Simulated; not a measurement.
**Single-point calculation of EuS2 (part 1 of 3)**

EuS2 (3 atoms in the cell), computed with DFT PBE+U, scalar-relativistic, plane waves, PAW, Ueff = 6 eV on Eu f, spin-polarised.

The structure was built on a prototype by a generator; it need not be a known phase. It belongs to a series of runs on one base structure; here: volume 24.799 Å³/atom. Figures and captions count atoms from 1; the log counts them from 0 in places.

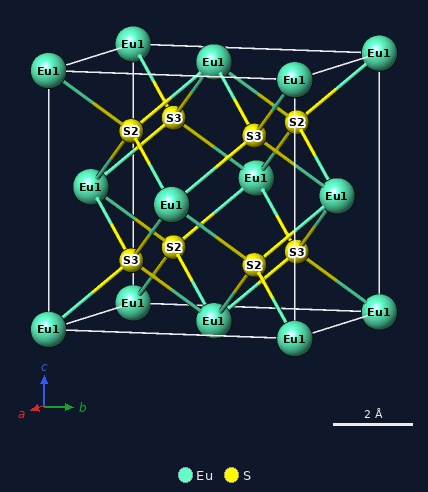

Figure 1. The structure (ball-and-stick view of the cell 4 times as large as that of the calculation, set on its symmetry axes, seen slightly off an axis; atoms are numbered from 1 in the order of the input). An atom can appear more than once, as a periodic image. Near neighbours in the periodic cell (some may lie outside the picture): Eu has 8 S at 2.89 Å; S has 4 Eu at 2.89 Å.

### Results in brief

| quantity | value |
| --- | --- |
| outcome | converged |
| space group (tolerance 0.01 Å) | Fm-3m (225) |
| electrons treated | 29 |
| free energy | −10572.9909 eV |
| Fermi energy | 7.085 eV |
| gap on the k-point mesh | none (metallic) |
| net moment of the cell | 6.63 μB |
| integrated absolute moment | 6.66 μB |
| pressure | 0.79 GPa |
| largest force (length of the vector) | under 0.001 eV/Å |
| hardware | 2 threads of Arm Neoverse V2, 24 GiB of memory available, shared host |
| wall time | 13 s (CPU time 24 s) |
| peak memory | 0.43 GiB |

DFT+U on an f shell has many self-consistent states, and spin–orbit coupling is left out here.

### The input
```yaml
crystal:
  lattice:
    - [0.0, 3.3381688656, 3.3381688656]
    - [3.3381688656, 0.0, 3.3381688656]
    - [3.3381688656, 3.3381688656, 0.0]
  atoms:
    - { symbol: Eu, position: [0.0, 0.0, 0.0], spin: 7.05 }
    - { symbol: S, position: [0.25, 0.25, 0.25] }
    - { symbol: S, position: [0.75, 0.75, 0.75] }
basis:
  ecutwfc: 420
  ecutrho_ratio: 4
kpoints:
  mp_grid: { grid: [8, 8, 8] }
hamiltonian:
  xc: pbe
  hubbard:
    sites:
      - { species: Eu, l: f, u_eff: 6.0, starting_ns: start.occupation_matrices }
    ns_hold: { iters: 6 }
scf:
  occupations: { method: gaussian, width: 0.05 }
  lower_state_search: "off"
output:
  forces: true
  stress: true
  eigenvalues: true
  populations: true
  hubbard: { sites: [{ species: Eu, l: f }] }
magnetization:
  spin_polarized: true
```

Run as:
```bash
dft run input.yaml --threads 2 --pin off --max-ram 2662MiB --backend cpu --events-out ev --progress --plain --runs-dir out
```

### The program's output
```
Eu: projections on atomic orbitals take those of the free atom [Kr 4d10] 4f7 5s2 5p6 5d0 6s2, of charge +0.00 (hamiltonian.pseudopotentials.projection_atoms); the dataset's partial waves leave at most 1.0e-3 of an orbital's norm unspanned inside its sphere
S: projections on atomic orbitals take those of the free atom [Ne] 3s2 3p4, of charge +0.00 (hamiltonian.pseudopotentials.projection_atoms); the dataset's partial waves leave at most 1.6e-7 of an orbital's norm unspanned inside its sphere
hamiltonian.hubbard.sites[].starting_ns: atoms 0 take their starting occupation matrices from start.occupation_matrices, whose run converged (SHA-256 )
Engine: dft, aarch64-unknown-linux-gnu
Pseudopotentials: kind: paw
Pseudopotential: Eu, paw, valence charge 17, recommended cutoff 420 eV (normal), Eu.paw
Pseudopotential: S, paw, valence charge 6, recommended cutoff 420 eV (normal), S.paw
Functional definition: PBE
  parameter kappa = 0.804
  parameter beta = 0.06672455060314922
  exchange = pbe_x(kappa = kappa, mu = beta*pi^2/3)
  correlation = pbe_c(beta = beta)
Crystal: 3 atoms, lattice volume = 74.397 Å³
Basis set: ecut = 420 eV, 1459 PW (Γ), exchange–correlation on 64×64×64 points (8 copies of the dense FFT grid, shifted against one another)
Bands: 23, of which v1, the nominal top of the filled ones, is band 15 counted from 1 (14 counted from 0)
Symmetry: 48 space group operations
Space group: Fm-3m (ITA 225), of the structure as read, at distance tolerance 4.2e-5 Å
Magnetic group: BNS 225.116 (UNI 1618), of the structure as read, at distance tolerance 4.2e-5 Å
k-points: 29 of 512
Non-local potential: Eu, projectors of the file, l = 0: 3, l = 1: 2, l = 2: 2, l = 3: 3
Non-local potential: S, projectors of the file, l = 0: 2, l = 1: 2, l = 2: 2
PAW form: soft (Blöchl's): semilocal exchange-correlation on the pseudo side does not see the compensation charge
PAW one-centre angular grid: Eu, 590 points (default); XC on 64 Gauss nodes
PAW one-centre angular grid: S, 110 points (default); XC on 64 Gauss nodes
Initial density: superposition of atomic densities (chi_scale 0.1, normalization cell)
Starting moments: Σ|m| = 7.05 μB on 1 of 3 sites
Initial wavefunctions: pseudopotential atomic-orbital guess
Functional: x = pbe(κ = 0.804, μ = 0.2195149727645171), c = pbe(β = 0.06672455060314922)
iter 1 solved again at ethr=2.96e-3 eV; its pass at ethr=3.10e-3 eV (dr2=8.57e-1 eV) is discarded
```
